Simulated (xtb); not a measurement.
BSi₂PH₈O: frequency calculation (part 1 of 2)

The run: frequency calculation of BSi₂PH₈O. Method and program: GFN2-xTB (xtb 6.7.1).

The geometry was optimised with GFN2-xTB.

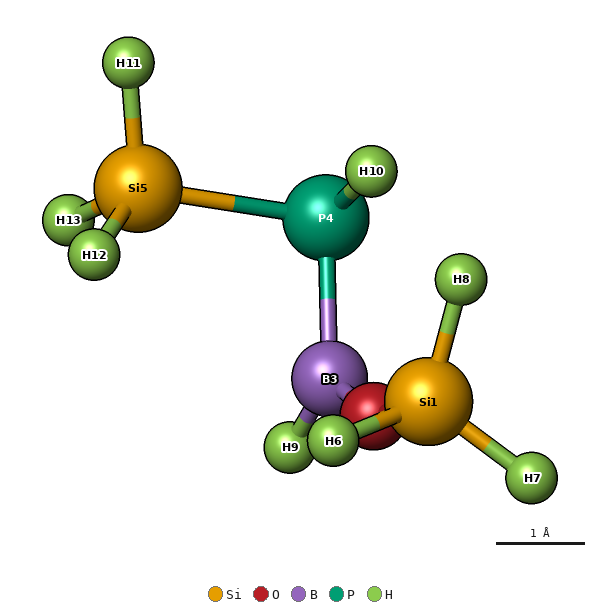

**Figure 1.** The structure as given in the input (ball-and-stick view, seen at a tilt; atoms are numbered from 1 in the order of the input). Bond lengths as drawn: B–H 1.18 Å, B–O 1.31 Å, B–P 1.89 Å, H–P 1.38 Å, H–Si 1.46 to 1.47 Å, O–Si 1.62 Å and P–Si 2.23 Å.

### Input (start.xyz)
```
13
start
Si    -2.01559     0.62300     1.29952
O     -0.73827     1.24794     0.53032
B      0.21848     1.26482    -0.36606
P      0.36459    -0.01644    -1.75273
Si     1.94298    -1.24346    -0.77503
H     -1.46368     0.22044     2.59184
H     -2.96066     1.73342     1.34858
H     -2.58236    -0.53244     0.59592
H      1.03818     2.11229    -0.31494
H     -0.69199    -0.82748    -1.38063
H      1.78920    -2.59169    -1.32234
H      1.86857    -1.33384     0.69085
H      3.23056    -0.65657    -1.14531
```

### File xcontrol
```
$chrg 0
$spin 0
$hess
   sccacc=30
$end
```

Run on 1 thread of Intel Xeon @ 2.50GHz (Skylake/Cascade Lake), 189 GiB of memory available, shared host.

Run as:
```bash
xtb --hess -I xcontrol -- start.xyz > out.txt
```

### Log
```
* xtb version 6.7.1
   ID    Z sym.   atoms
    1   14 Si     1, 5
    2    8 O      2
    3    5 B      3
    4   15 P      4
    5    1 H      6-13

           -------------------------------------------------
          |                Calculation Setup                |
           -------------------------------------------------

          program call               : xtb --hess -I xcontrol -- start.xyz
          coordinate file            : start.xyz
          omp threads                :                     1

           -------------------------------------------------
          |                 G F N 2 - x T B                 |
           -------------------------------------------------

      * Hamiltonian:
        H0-scaling (s, p, d)           1.850000    2.230000    2.230000
        zeta-weighting                 0.500000
      * Dispersion:
        s8                             2.700000
        a1                             0.520000
        a2                             5.000000
        s9                             5.000000
      * Repulsion:
        kExp                           1.500000    1.000000
        rExp                           1.000000
      * Coulomb:
        alpha                          2.000000
        third order                    shell-resolved
        anisotropic                    true
        a3                             3.000000
        a5                             4.000000
        cn-shift                       1.200000
        cn-exp                         4.000000
        max-rad                        5.000000

          ...................................................
          :                      SETUP                      :
          :.................................................:
          :  # basis functions                  46          :
          :  # atomic orbitals                  43          :
          :  # shells                           21          :
          :  # electrons                        30          :
          :  max. iterations                   250          :
          :  Hamiltonian                  GFN2-xTB          :
          :  restarted?                      false          :
          :  GBSA solvation                  false          :
          :  PC potential                    false          :
          :  electronic temp.          300.0000000     K    :
          :  accuracy                    1.0000000          :
          :  -> integral cutoff          0.2500000E+02      :
          :  -> integral neglect         0.1000000E-07      :
          :  -> SCF convergence          0.1000000E-05 Eh   :
          :  -> wf. convergence          0.1000000E-03 e    :
          :  Broyden damping             0.4000000          :
          :  net charge                          0          :
          :  unpaired electrons                  0          :
          ...................................................

 iter      E             dE          RMSdq      gap      omega  full diag
   1    -15.2543309 -0.152543E+02  0.892E+00    4.59       0.0  T
   2    -15.5588609 -0.304530E+00  0.632E+00    3.05       1.0  T
   3    -15.5728098 -0.139489E-01  0.324E+00    3.72       1.0  T
   4    -15.5627277  0.100821E-01  0.271E+00    3.19       1.0  T
   5    -15.5880816 -0.253539E-01  0.977E-01    3.53       1.0  T
   6    -15.5904345 -0.235286E-02  0.406E-01    3.68       1.0  T
   7    -15.5908551 -0.420620E-03  0.143E-01    3.63       1.0  T
   8    -15.5908573 -0.222921E-05  0.852E-02    3.62       1.0  T
   9    -15.5908598 -0.243879E-05  0.412E-02    3.62       1.0  T
  10    -15.5908654 -0.557959E-05  0.225E-02    3.62       1.2  T
  11    -15.5908658 -0.451763E-06  0.566E-03    3.63       4.9  T
  12    -15.5908659 -0.132717E-06  0.221E-03    3.63      12.6  T
  13    -15.5908659 -0.125456E-07  0.589E-04    3.63      47.1  T
  14    -15.5908659  0.435001E-09  0.416E-04    3.63      66.7  T

   *** convergence criteria satisfied after 14 iterations ***

         #    Occupation            Energy/Eh            Energy/eV
      -------------------------------------------------------------
         1        2.0000           -0.7716373             -20.9973
       ...           ...                  ...                  ...
         9        2.0000           -0.4474841             -12.1767
        10        2.0000           -0.4434249             -12.0662
        11        2.0000           -0.4377633             -11.9121
        12        2.0000           -0.4346130             -11.8264
        13        2.0000           -0.4269337             -11.6175
        14        2.0000           -0.3903716             -10.6226
        15        2.0000           -0.3712190             -10.1014 (HOMO)
        16                         -0.2379858              -6.4759 (LUMO)
        17                         -0.2037285              -5.5437
        18                         -0.1925828              -5.2404
        19                         -0.1913004              -5.2055
        20                         -0.1870964              -5.0912
       ...                                ...                  ...
        43                          1.0290976              28.0032
      -------------------------------------------------------------
                  HL-Gap            0.1332333 Eh            3.6255 eV
             Fermi-level           -0.3046024 Eh           -8.2887 eV

 SCC (total)                   0 d,  0 h,  0 min,  0.025 sec
 SCC setup                      ...        0 min,  0.000 sec (  0.575%)
 Dispersion                     ...        0 min,  0.000 sec (  0.365%)
 classical contributions        ...        0 min,  0.000 sec (  0.149%)
 integral evaluation            ...        0 min,  0.003 sec ( 13.395%)
 iterations                     ...        0 min,  0.013 sec ( 54.248%)
 molecular gradient             ...        0 min,  0.007 sec ( 30.340%)
 printout                       ...        0 min,  0.000 sec (  0.839%)

         :::::::::::::::::::::::::::::::::::::::::::::::::::::
         ::                     SUMMARY                     ::
         :::::::::::::::::::::::::::::::::::::::::::::::::::::
         :: total energy             -15.463960479050 Eh    ::
         :: gradient norm              0.000297823686 Eh/a0 ::
         :: HOMO-LUMO gap              3.625461718077 eV    ::
         ::.................................................::
         :: SCC energy               -15.590846432809 Eh    ::
         :: -> isotropic ES            0.071434831952 Eh    ::
         :: -> anisotropic ES         -0.003328339987 Eh    ::
         :: -> anisotropic XC          0.000815111831 Eh    ::
         :: -> dispersion             -0.009871063370 Eh    ::
         :: repulsion energy           0.126885953759 Eh    ::
         :: add. restraining           0.000000000000 Eh    ::
         :: total charge              -0.000000000000 e     ::
         :::::::::::::::::::::::::::::::::::::::::::::::::::::

           -------------------------------------------------
          |                Numerical Hessian                |
           -------------------------------------------------
step length          :   0.00500
SCC accuracy         :  30.00000
Hessian scale factor :   1.00000
frozen atoms in %    :   0.00000    0
RMS gradient         :   0.00030
estimated CPU  time      0.02 min

writing file <hessian>.

 projected vibrational frequencies (cm⁻¹)
eigval :       -0.00    -0.00    -0.00     0.00     0.00     0.00
eigval :       28.31    60.43    80.83   101.38   108.89   219.44
eigval :      324.46   474.59   498.66   508.90   586.44   606.27
eigval :      636.71   687.91   733.67   740.11   747.06   757.13
eigval :      766.88   795.11   804.59   809.67   825.43  1081.34
eigval :     1383.58  2201.21  2233.20  2261.92  2274.99  2287.08
eigval :     2310.52  2328.57  2538.63
           -------------------------------------------------
          |                Property Printout                |
           -------------------------------------------------

    * Orbital Energies and Occupations

         #    Occupation            Energy/Eh            Energy/eV
      -------------------------------------------------------------
         1        2.0000           -0.7716358             -20.9973
       ...           ...                  ...                  ...
         3        2.0000           -0.6656701             -18.1138
         4        2.0000           -0.6236913             -16.9715
         5        2.0000           -0.5454346             -14.8420
         6        2.0000           -0.5222911             -14.2123
         7        2.0000           -0.5210353             -14.1781
         8        2.0000           -0.4771532             -12.9840
         9        2.0000           -0.4474830             -12.1766
        10        2.0000           -0.4434237             -12.0662
        11        2.0000           -0.4377618             -11.9121
        12        2.0000           -0.4346117             -11.8264
        13        2.0000           -0.4269325             -11.6174
        14        2.0000           -0.3903704             -10.6225
        15        2.0000           -0.3712178             -10.1013 (HOMO)
        16                         -0.2379822              -6.4758 (LUMO)
        17                         -0.2037268              -5.5437
        18                         -0.1925799              -5.2404
        19                         -0.1912987              -5.2055
        20                         -0.1870944              -5.0911
        21                         -0.1756183              -4.7788
        22                         -0.1711262              -4.6566
        23                         -0.1660985              -4.5198
        24                         -0.1231479              -3.3510
        25                         -0.0869124              -2.3650
        26                         -0.0588704              -1.6019
       ...                                ...                  ...
        43                          1.0290991              28.0032
      -------------------------------------------------------------
                  HL-Gap            0.1332356 Eh            3.6255 eV
             Fermi-level           -0.3046000 Eh           -8.2886 eV

     #   Z          covCN         q      C6AA      α(0)
     1  14 Si       3.550     0.512    98.759    19.143
     2   8 O        1.565    -0.395    20.820     6.157
     3   5 B        2.703     0.369    16.179     6.748
     4  15 P        2.867    -0.386   178.761    24.027
     5  14 Si       3.685     0.463    98.183    18.982
     6   1 H        0.919    -0.082     4.960     3.483
     7   1 H        0.919    -0.077     4.818     3.433
     8   1 H        0.917    -0.087     5.119     3.539
     9   1 H        0.935    -0.126     6.543     4.000
    10   1 H        0.977     0.018     2.750     2.591
    11   1 H        0.918    -0.067     4.534     3.330
    12   1 H        0.916    -0.073     4.700     3.391
    13   1 H        0.919    -0.071     4.637     3.368

 Mol. C6AA /au·bohr⁶  :       3455.743771
 Mol. C8AA /au·bohr⁸  :     138109.134946
 Mol. α(0) /au        :        102.191158
```
